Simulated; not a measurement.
The uranium ion U²⁵⁺ in the configuration [Xe] 4f11 6s2 (4f5/2: 6, 4f7/2: 5). Method: Dirac Kohn-Sham, BLYP, spin-unpolarised, spherical densities, point nucleus; computed with the in-house radial solver.

Wanted: the radial probability densities P² (large components) of 6s, 4f5/2 and 5p1/2.

4f5/2: outer maximum at 0.275 bohr, ⟨r⟩ = 0.334 bohr, 0 nodes, eigenvalue −1060 eV; 5p1/2: outer maximum at 0.615 bohr, ⟨r⟩ = 0.630 bohr, 3 nodes, eigenvalue −841.1 eV; 6s: outer maximum at 1.07 bohr, ⟨r⟩ = 1.05 bohr, 5 nodes, eigenvalue −506.5 eV.

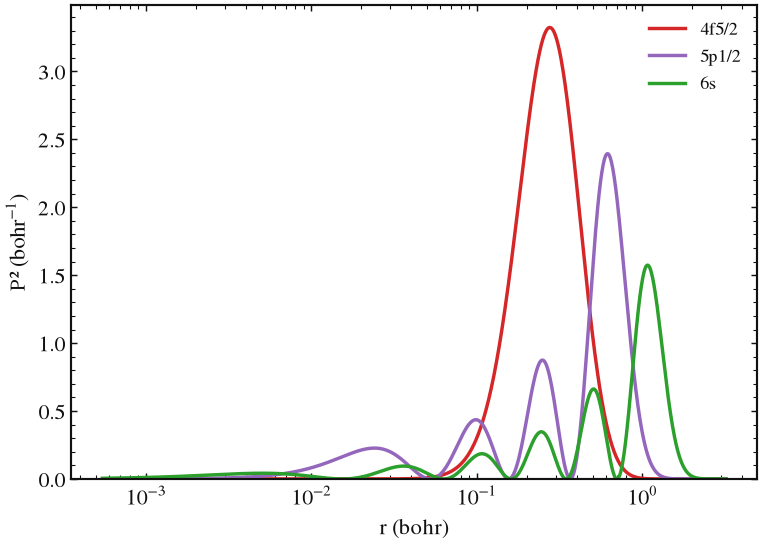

Cost: the run behind this took 0.25 s of wall time on one thread (processor not recorded).
